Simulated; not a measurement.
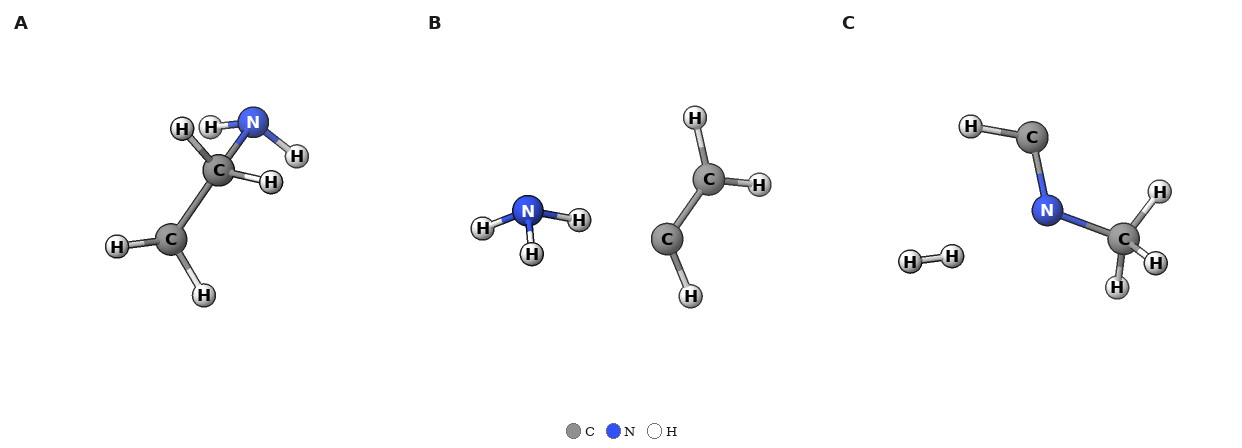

3 stationary structures of one formula. State: charge −1, singlet. Geometries: PBE-D4/def2-SVPD. Electronic energies: PBE-D4/def2-SVPD, without zero-point energy. No frequency run is at hand to confirm each as a minimum. Each is one conformer, not always the lowest.

Which structure is the most stable?

Answer. A is lowest; B lies 6.1 kcal/mol above it, C lies 23.8 kcal/mol above it.

Cost: 3 timed runs behind this (inputs of 9 atoms) needed 23 to 53 s of wall time each, on 2 threads of Arm Neoverse V2. The hosts were shared, so the times are rough. The program was a development build.
